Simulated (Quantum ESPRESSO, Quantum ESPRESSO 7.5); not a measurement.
## 1T-CaBr2, 1 layer: cutoff convergence

Aim: how far one choice must go before the vacuum level and the energy of 1T-CaBr2, 1 layer stand still, and what it costs.

Calculated with Quantum ESPRESSO 7.5; plane-wave DFT, PBE, SPMS norm-conserving pseudopotentials.

## 1. The structure

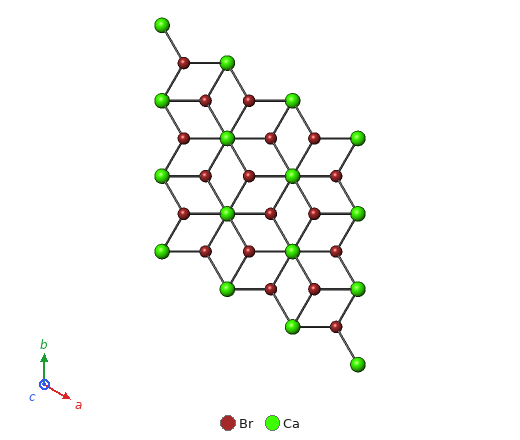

The cell as given, from above (bromine red, calcium green). 3×3×1 cells are drawn. Some periodic images of atoms are drawn too.

The cell holds 3 atoms: 2 Br and 1 Ca. Its edges and angles: a = 4.270 Å, b = 4.270 Å, c = 20.024 Å, α = 90.0°, β = 90.0°, γ = 120.0°. It derives from CaBr2. Vacuum lies along c.

This sheet is a model structure: its symmetry is held, and its stability is not tested here.

## 2. SCF with pw.x: ecutwfc 90 Ry, ecutrho 360 Ry

The first run is the reference of the series.

c0.in

```
&control
  prefix = 'c0'
  outdir = './out'
  pseudo_dir = './pseudo'
  calculation = 'scf'
  tprnfor = .true.
/
&system
  ibrav = 0
  nat = 3
  ntyp = 2
  ecutwfc = 90
  ecutrho = 360
  occupations = 'smearing'
  smearing = 'fd'
  degauss = 0.004
  assume_isolated = 'esm'
  esm_bc = 'bc1'
/
&electrons
  conv_thr = 1e-07
  mixing_beta = 0.4
  electron_maxstep = 120
  mixing_mode = 'local-TF'
/
ATOMIC_SPECIES
  Br  79.9040  35_Br_7_2.1_2.2_pbe_n_v1.0.upf
  Ca  40.0780  20_Ca_10_2.3_2.7_pbe_n_v1.0.upf
CELL_PARAMETERS angstrom
  4.27000000000000 0.00000000000000 0.00000000000000
  -2.13500000000000 3.69792847415955 0.00000000000000
  0.00000000000000 0.00000000000000 20.02392504316272
ATOMIC_POSITIONS crystal
  Br  0.666666666667 0.333333333333 -0.075507799711
  Ca  0.000000000000 0.000000000000 0.000000000000
  Br  0.333333333333 0.666666666667 0.075507799711
K_POINTS automatic
  6 6 1 0 0 0
```

Run with:

```
$ OMP_NUM_THREADS=1 mpirun -n 4 pw.x -nk 2 -in c0.in > c0.out
```

The program printed:

```text
Program PWSCF v.7.5 starts
[citation notice left out]

     Parallel version (MPI & OpenMP), running on       4 processor cores
     Number of MPI processes:                 4
     Threads/MPI process:                     1

     MPI processes distributed on     1 nodes
[...]
Current dimensions of program PWSCF are:
     Max number of different atomic species (ntypx) = 10
     Max number of k-points (npk) =  40000
     Max angular momentum in pseudopotentials (lmaxx) =  4
     Message from routine setup:
     using ibrav=0 with symmetry is DISCOURAGED, use correct ibrav instead

     K-points division:     npool     =       2
     R & G space division:  proc/nbgrp/npool/nimage =       2
     Subspace diagonalization in iterative solution of the eigenvalue problem:
     a serial algorithm will be used

     Parallelization info
     --------------------
     sticks:   dense  smooth     PW     G-vecs:    dense   smooth      PW
     Min         813     813    219               123145   123145   18013
     Max         814     814    220               123150   123150   18030
     Sum        1627    1627    439               246295   246295   36043

     Using Slab Decomposition

     bravais-lattice index     =            0
     lattice parameter (alat)  =       8.0691  a.u.
     unit-cell volume          =    2133.6943 (a.u.)^3
     number of atoms/cell      =            3
     number of atomic types    =            2
     number of electrons       =        24.00
     number of Kohn-Sham states=           16
     kinetic-energy cutoff     =      90.0000  Ry
     charge density cutoff     =     360.0000  Ry
     scf convergence threshold =      1.0E-07
     mixing beta               =       0.4000
     number of iterations used =            8  local-TF  mixing
     Exchange-correlation= PBE
                           (   1   4   3   4   0   0   0)

     Effective Screening Medium Method
     =================================
     Boundary Conditions: Vacuum-Slab-Vacuum
     total charge in unit cell        =   0.0000
     grid points for fit at edges     =        4

     celldm(1)=   8.069131  celldm(2)=   0.000000  celldm(3)=   0.000000
     celldm(4)=   0.000000  celldm(5)=   0.000000  celldm(6)=   0.000000

     crystal axes: (cart. coord. in units of alat)
               a(1) = (   1.000000   0.000000   0.000000 )
               a(2) = (  -0.500000   0.866025   0.000000 )
               a(3) = (   0.000000   0.000000   4.689444 )

     reciprocal axes: (cart. coord. in units 2 pi/alat)
               b(1) = (  1.000000  0.577350 -0.000000 )
               b(2) = (  0.000000  1.154701  0.000000 )
               b(3) = (  0.000000 -0.000000  0.213245 )

     PseudoPot. # 1 for Br read from file:
     ./pseudo/35_Br_7_2.1_2.2_pbe_n_v1.0.upf
     Pseudo is Norm-conserving + core correction, Zval =  7.0
     Generated using ONCVPSP code by D. R. Hamann
     Using radial grid of 1096 points,  6 beta functions with:
                l(1) =   0
                l(2) =   0
                l(3) =   1
                l(4) =   1
                l(5) =   2
                l(6) =   2

     PseudoPot. # 2 for Ca read from file:
     ./pseudo/20_Ca_10_2.3_2.7_pbe_n_v1.0.upf
     Pseudo is Norm-conserving + core correction, Zval = 10.0
     Generated using ONCVPSP code by D. R. Hamann
     Using radial grid of 1752 points,  6 beta functions with:
                l(1) =   0
                l(2) =   0
                l(3) =   1
                l(4) =   1
                l(5) =   2
                l(6) =   2

     atomic species   valence    mass     pseudopotential
     Br                7.00    79.90400     Br( 1.00)
     Ca               10.00    40.07800     Ca( 1.00)

     12 Sym. Ops., with inversion, found

   Cartesian axes

     site n.     atom                  positions (alat units)
         1        Br     tau(   1) = (   0.5000000   0.2886751  -0.3540896  )
         2        Ca     tau(   2) = (   0.0000000   0.0000000   0.0000000  )
         3        Br     tau(   3) = (  -0.0000000   0.5773503   0.3540896  )

     number of k points=     7  Fermi-Dirac smearing, width (Ry)=  0.0040
                       cart. coord. in units 2pi/alat
        k(    1) = (   0.0000000   0.0000000   0.0000000), wk =   0.0555556
        k(    2) = (   0.0000000   0.1924501   0.0000000), wk =   0.3333333
        k(    3) = (   0.0000000   0.3849002   0.0000000), wk =   0.3333333
        k(    4) = (   0.0000000  -0.5773503   0.0000000), wk =   0.1666667
        k(    5) = (   0.1666667   0.2886751   0.0000000), wk =   0.3333333
        k(    6) = (   0.1666667   0.4811252   0.0000000), wk =   0.6666667
        k(    7) = (   0.3333333   0.5773503   0.0000000), wk =   0.1111111

     Dense  grid:   246295 G-vectors     FFT dimensions: (  50,  50, 240)

     Estimated max dynamical RAM per process >     163.09 MB

     Estimated total dynamical RAM >     592.21 MB

     Initial potential from superposition of free atoms

     starting charge      23.9950, renormalised to      24.0000

     negative rho (up, down):  4.173E-06 0.000E+00
     Starting wfcs are   13 randomized atomic wfcs +    3 random wfcs

     total cpu time spent up to now is        2.0 secs

     per-process dynamical memory:    85.2 Mb

     Self-consistent Calculation

     iteration #  1     ecut=    90.00 Ry     beta= 0.40
     Davidson diagonalization with overlap
     ethr =  1.00E-02,  avg # of iterations = 11.4

     Threshold (ethr) on eigenvalues was too large:
     Diagonalizing with lowered threshold

     Davidson diagonalization with overlap
     ethr =  2.41E-04,  avg # of iterations = 14.7

     total cpu time spent up to now is       11.7 secs

     total energy              =    -140.59505005 Ry
     estimated scf accuracy    <       0.05070148 Ry

     iteration #  2     ecut=    90.00 Ry     beta= 0.40
[...]
total energy              =    -140.58508210 Ry
     estimated scf accuracy    <       0.03103560 Ry

     iteration #  3     ecut=    90.00 Ry     beta= 0.40
[...]
c_bands:  2 eigenvalues not converged
[...]
total energy              =    -140.59753667 Ry
     estimated scf accuracy    <       0.00667174 Ry

     iteration #  4     ecut=    90.00 Ry     beta= 0.40
[...]
c_bands:  2 eigenvalues not converged
     c_bands:  2 eigenvalues not converged
     c_bands:  1 eigenvalues not converged
[...]
total energy              =    -140.59890210 Ry
     estimated scf accuracy    <       0.00503993 Ry

     iteration #  5     ecut=    90.00 Ry     beta= 0.40
[...]
c_bands:  2 eigenvalues not converged
[...]
total energy              =    -140.59905984 Ry
     estimated scf accuracy    <       0.00287807 Ry

     iteration #  6     ecut=    90.00 Ry     beta= 0.40
[...]
c_bands:  1 eigenvalues not converged
     c_bands:  1 eigenvalues not converged
     c_bands:  1 eigenvalues not converged
     c_bands:  1 eigenvalues not converged
[...]
total energy              =    -140.59969698 Ry
     estimated scf accuracy    <       0.00313746 Ry

     iteration #  7     ecut=    90.00 Ry     beta= 0.40
[...]
total energy              =    -140.59865117 Ry
     estimated scf accuracy    <       0.00174000 Ry

     iteration #  8     ecut=    90.00 Ry     beta= 0.40
[...]
c_bands:  2 eigenvalues not converged
     c_bands:  1 eigenvalues not converged
[...]
total energy              =    -140.59951234 Ry
     estimated scf accuracy    <       0.00135507 Ry

     iteration #  9     ecut=    90.00 Ry     beta= 0.40
[...]
negative rho (up, down):  1.734E-03 0.000E+00

[...]
total energy              =    -140.59910044 Ry
     estimated scf accuracy    <       0.00072640 Ry

     iteration # 10     ecut=    90.00 Ry     beta= 0.40
[...]
c_bands:  1 eigenvalues not converged
     c_bands:  1 eigenvalues not converged
     c_bands:  2 eigenvalues not converged
[...]
negative rho (up, down):  1.048E-03 0.000E+00

[...]
total energy              =    -140.59967226 Ry
     estimated scf accuracy    <       0.00056314 Ry

     iteration # 11     ecut=    90.00 Ry     beta= 0.40
[...]
c_bands:  2 eigenvalues not converged
     c_bands:  1 eigenvalues not converged
[...]
negative rho (up, down):  5.808E-04 0.000E+00

[...]
total energy              =    -140.59919376 Ry
     estimated scf accuracy    <       0.00084776 Ry

     iteration # 12     ecut=    90.00 Ry     beta= 0.40
[...]
c_bands:  1 eigenvalues not converged
     c_bands:  2 eigenvalues not converged
[...]
negative rho (up, down):  2.002E-04 0.000E+00

[...]
total energy              =    -140.59912269 Ry
     estimated scf accuracy    <       0.00012329 Ry

     iteration # 13     ecut=    90.00 Ry     beta= 0.40
[...]
negative rho (up, down):  1.151E-04 0.000E+00

[...]
total energy              =    -140.59922212 Ry
     estimated scf accuracy    <       0.00012871 Ry

     iteration # 14     ecut=    90.00 Ry     beta= 0.40
[...]
negative rho (up, down):  4.386E-05 0.000E+00

[...]
total energy              =    -140.59918784 Ry
     estimated scf accuracy    <       0.00004201 Ry

     iteration # 15     ecut=    90.00 Ry     beta= 0.40
[...]
total energy              =    -140.59921459 Ry
     estimated scf accuracy    <       0.00000288 Ry

     iteration # 16     ecut=    90.00 Ry     beta= 0.40
[...]
c_bands:  1 eigenvalues not converged
[...]
negative rho (up, down):  2.433E-06 0.000E+00

[...]
total energy              =    -140.59921485 Ry
     estimated scf accuracy    <       0.00000011 Ry

     iteration # 17     ecut=    90.00 Ry     beta= 0.40
[...]
c_bands:  2 eigenvalues not converged
[...]
negative rho (up, down):  3.483E-06 0.000E+00

[...]
total energy              =    -140.59921558 Ry
     estimated scf accuracy    <       0.00000040 Ry

     iteration # 18     ecut=    90.00 Ry     beta= 0.40
[...]
c_bands:  3 eigenvalues not converged
[...]
negative rho (up, down):  1.036E-05 0.000E+00

[...]
total energy              =    -140.59921641 Ry
     estimated scf accuracy    <       0.00000023 Ry

     iteration # 19     ecut=    90.00 Ry     beta= 0.40
[...]
c_bands:  2 eigenvalues not converged
[...]
negative rho (up, down):  9.463E-06 0.000E+00

[...]
total energy              =    -140.59921474 Ry
     estimated scf accuracy    <       0.00000022 Ry

     iteration # 20     ecut=    90.00 Ry     beta= 0.40
[...]
End of self-consistent calculation

          k = 0.0000 0.0000 0.0000 ( 30715 PWs)   bands (ev):

   -46.3172 -27.3530 -27.2785 -27.2785 -20.3845 -20.0146  -9.2377  -8.3823
    -8.3823  -7.6762  -7.6008  -7.6008  -2.2510  -1.8528  -1.8525  -0.9887

          k = 0.0000 0.1925 0.0000 ( 30743 PWs)   bands (ev):

   -46.3162 -27.3463 -27.3003 -27.2822 -20.3096 -20.0241  -9.1483  -8.6755
    -8.3681  -8.0405  -7.7365  -7.5528  -2.1047  -1.5822  -1.5194  -1.2193

          k = 0.0000 0.3849 0.0000 ( 30793 PWs)   bands (ev):

   -46.3144 -27.3464 -27.3296 -27.2895 -20.1598 -20.0404  -9.2883  -8.9764
    -8.3270  -8.3211  -8.0037  -7.6841  -2.3791  -1.1340  -1.0751  -0.8081

          k = 0.0000-0.5774 0.0000 ( 30782 PWs)   bands (ev):

   -46.3135 -27.3662 -27.3239 -27.2932 -20.0964 -20.0355  -9.5507  -9.0340
    -8.2147  -8.2115  -8.0389  -8.0231  -2.5066  -1.0422  -0.8389  -0.2048

          k = 0.1667 0.2887 0.0000 ( 30774 PWs)   bands (ev):

   -46.3149 -27.3365 -27.3283 -27.2917 -20.1960 -20.0380  -9.1364  -8.8961
    -8.4368  -8.3360  -7.9772  -7.5967  -1.9316  -1.7498  -0.9381  -0.8827

          k = 0.1667 0.4811 0.0000 ( 30749 PWs)   bands (ev):

   -46.3135 -27.3534 -27.3253 -27.3049 -20.0868 -20.0451  -9.3634  -9.0071
    -8.5458  -8.2262  -8.1640  -7.8582  -2.0964  -1.3505  -0.9945  -0.4711

[...]
the Fermi energy is    -5.5607 ev

!    total energy              =    -140.59921538 Ry
     estimated scf accuracy    <       0.00000002 Ry
     smearing contrib. (-TS)   =       0.00000000 Ry
     internal energy E=F+TS    =    -140.59921538 Ry

     The total energy is F=E-TS. E is the sum of the following terms:
     one-electron contribution =     316.97330252 Ry
     hartree contribution      =    -160.22858818 Ry
     xc contribution           =     -35.26953248 Ry
     ewald contribution        =    -262.07439724 Ry

     convergence has been achieved in  20 iterations

     Forces acting on atoms (cartesian axes, Ry/au):

     atom    1 type  1   force =     0.00000000    0.00000000   -0.00854556
     atom    2 type  2   force =     0.00000000    0.00000000    0.00000000
     atom    3 type  1   force =     0.00000000    0.00000000    0.00854556

     Total force =     0.012085     Total SCF correction =     0.000323

[...]
=------------------------------------------------------------------------------=
   JOB DONE.
=------------------------------------------------------------------------------=
[...]
```

It took 1.7 min on 4 MPI ranks of Intel Xeon Platinum 8488C (Sapphire Rapids), shared host; peak memory 0.71 GiB; 6.9 min of CPU time.

This step gave:

| Quantity | Value |
| --- | --- |
| free energy | -1912.9498 eV |
| Fermi energy | -5.561 eV |
| valence top, on the run's zero | -7.553 eV |
| conduction bottom, on the run's zero | -2.507 eV |
| gap by band count | 5.046 eV |
| vacuum line at the lower end of the cell, over the valence top | 7.553 eV |
| vacuum line at the upper end of the cell, over the valence top | 7.553 eV |

Electrostatic potential energy of an electron; zero at the highest filled level of the SCF mesh. The potential energy, planar mean by z:

| z (Å) | potential energy, planar mean (eV) |
| --- | --- |
| -10 | 7.55 |
| -8 | 7.55 |
| -6 | 7.55 |
| -4 | 7.54 |
| -2 | 1.06 |
| 0 | -4.71 |
| 2 | 1.06 |
| 4 | 7.54 |
| 6 | 7.55 |
| 8 | 7.55 |

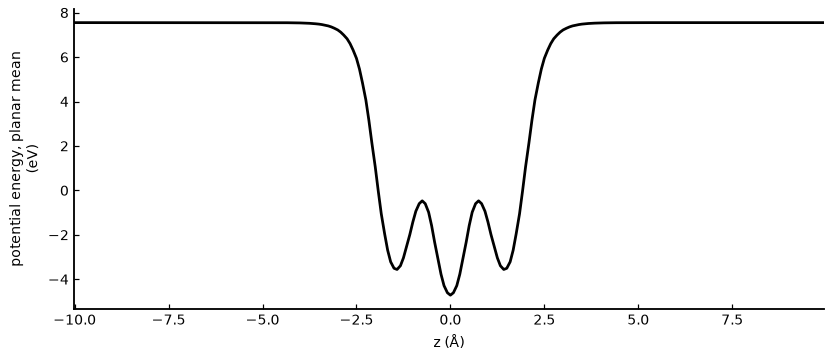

Potential energy, planar mean against z.

The program's own clock; routines nest. Time by routine:

| routine | wall time (s) | calls |
| --- | --- | --- |
| PWSCF | 103 | 1 |
| electrons | 100 | 1 |
| c_bands | 63.86 | 21 |
| cegterg | 51.05 | 84 |
| h_psi | 42.79 | 953 |
| vloc_psi | 36.12 | 953 |
| fftw | 34.2 | 11628 |
| mix_rho | 25.58 | 21 |
| ffts | 10.26 | 1990 |
| sum_band | 6.6 | 21 |
| calbec | 4.01 | 969 |
| h_psi:calbec | 3.64 | 953 |
| v_of_rho | 3.1 | 21 |
| add_vuspsi | 2.76 | 953 |

The vacuum levels are read from the outermost 0.7 Å of the cell on either side.

The run needed 20 iterations to bring the estimated error under 1e-07 Ry; the largest force on any atom, held or free, is 0.22 eV/Å.

Inside the slab this potential holds the local part of the pseudopotentials, which can be repulsive at the nuclei; only its value in the vacuum has a meaning of its own.

## 3. Ground state: ecutwfc 75 Ry, ecutrho 300 Ry

c1.in, as its differences from the input of step 2:

```diff
@@ -1,3 +1,3 @@
 &control
-  prefix = 'c0'
+  prefix = 'c1'
   outdir = './out'
@@ -11,4 +11,4 @@
   ntyp = 2
-  ecutwfc = 90
-  ecutrho = 360
+  ecutwfc = 75
+  ecutrho = 300
   occupations = 'smearing'
```

Run with:

```
$ OMP_NUM_THREADS=1 mpirun -n 4 pw.x -nk 2 -in c1.in > c1.out
```

The program printed:

```text
[banner, memory and clock lines left out]
Program PWSCF v.7.5 starts
[...]
Message from routine setup:
[...]
number of electrons       =        24.00
     number of Kohn-Sham states=           16
     kinetic-energy cutoff     =      75.0000  Ry
     charge density cutoff     =     300.0000  Ry
[...]
number of k points=     7  Fermi-Dirac smearing, width (Ry)=  0.0040
[...]
Dense  grid:   187337 G-vectors     FFT dimensions: (  45,  45, 216)
[...]
negative rho (up, down):  7.254E-06 0.000E+00
     Starting wfcs are   13 randomized atomic wfcs +    3 random wfcs
[...]
estimated scf accuracy    <       0.05059779 Ry
[...]
estimated scf accuracy    <       0.03130334 Ry
[...]
estimated scf accuracy    <       0.00627240 Ry
[...]
estimated scf accuracy    <       0.00418419 Ry
[...]
estimated scf accuracy    <       0.00541168 Ry
[...]
estimated scf accuracy    <       0.00258100 Ry
[...]
estimated scf accuracy    <       0.00035806 Ry
[...]
estimated scf accuracy    <       0.00038911 Ry
[...]
negative rho (up, down):  4.413E-04 0.000E+00
[...]
estimated scf accuracy    <       0.00042475 Ry
[...]
negative rho (up, down):  4.264E-05 0.000E+00
[...]
estimated scf accuracy    <       0.00014469 Ry
[...]
negative rho (up, down):  1.471E-05 0.000E+00
[...]
estimated scf accuracy    <       0.00010537 Ry
[...]
negative rho (up, down):  6.451E-04 0.000E+00
[...]
estimated scf accuracy    <       0.00063884 Ry
[...]
negative rho (up, down):  3.108E-04 0.000E+00
[...]
estimated scf accuracy    <       0.00042001 Ry
[...]
negative rho (up, down):  6.939E-05 0.000E+00
[...]
estimated scf accuracy    <       0.00016237 Ry
[...]
negative rho (up, down):  6.789E-06 0.000E+00
[...]
estimated scf accuracy    <       0.00002950 Ry
[...]
negative rho (up, down):  4.343E-08 0.000E+00
[...]
estimated scf accuracy    <       0.00002034 Ry
[...]
negative rho (up, down):  1.396E-05 0.000E+00
[...]
estimated scf accuracy    <       0.00000093 Ry
[...]
negative rho (up, down):  9.008E-06 0.000E+00
[...]
estimated scf accuracy    <       0.00000032 Ry
[...]
negative rho (up, down):  1.862E-06 0.000E+00
[...]
estimated scf accuracy    <       0.00000017 Ry
[...]
the Fermi energy is    -5.5201 ev
!    total energy              =    -140.59918307 Ry
     estimated scf accuracy    <       0.00000001 Ry
     smearing contrib. (-TS)   =       0.00000000 Ry
     internal energy E=F+TS    =    -140.59918307 Ry
[...]
one-electron contribution =     316.97437004 Ry
     hartree contribution      =    -160.22955816 Ry
     xc contribution           =     -35.26959771 Ry
     ewald contribution        =    -262.07439724 Ry
     convergence has been achieved in  20 iterations
[...]
Total force =     0.012157     Total SCF correction =     0.000113
[...]
```

Run time: 81 s. Hardware: 4 MPI ranks; peak memory 0.58 GiB.

This step gave:

- free energy: -1912.9493 eV
- Fermi energy: -5.520 eV
- valence top, on the run's zero: -7.552 eV
- conduction bottom, on the run's zero: -2.506 eV
- vacuum line at the lower end of the cell, over the valence top: 7.552 eV
- vacuum line at the upper end of the cell, over the valence top: 7.552 eV

The program's own clock; routines nest. Time by routine:

| routine | wall time (s) | calls |
| --- | --- | --- |
| PWSCF | 80.12 | 1 |
| electrons | 78.52 | 1 |
| c_bands | 50.71 | 21 |
| cegterg | 40.61 | 84 |
| h_psi | 34.32 | 843 |
| vloc_psi | 29.28 | 843 |
| fftw | 28.75 | 11274 |
| mix_rho | 19.05 | 21 |
| ffts | 7.98 | 1968 |
| sum_band | 5.86 | 21 |
| calbec | 2.87 | 859 |
| h_psi:calbec | 2.81 | 843 |
| v_of_rho | 2.15 | 21 |
| add_vuspsi | 2.04 | 843 |

Counted from each run's own zero (the valence top), the vacuum level differs from the first run's by -1 meV.

(Continued in part 2 of 3.)

[Logs are printed without paths, hosts, clocks, repeated set-up lines and the standing remarks that a program may print on its own settings, such as how far it seeks lower states.]

[Hosts, paths, dates, database ids (printed as entryN), source tags and the programs' standing remarks are cut or masked in the printed files.]

[Maps of the electrostatic potential energy from the unnamed code leave out the sawtooth potential of an applied field or a dipole correction, so their vacuum need not be flat; planar profiles and work functions include it.]
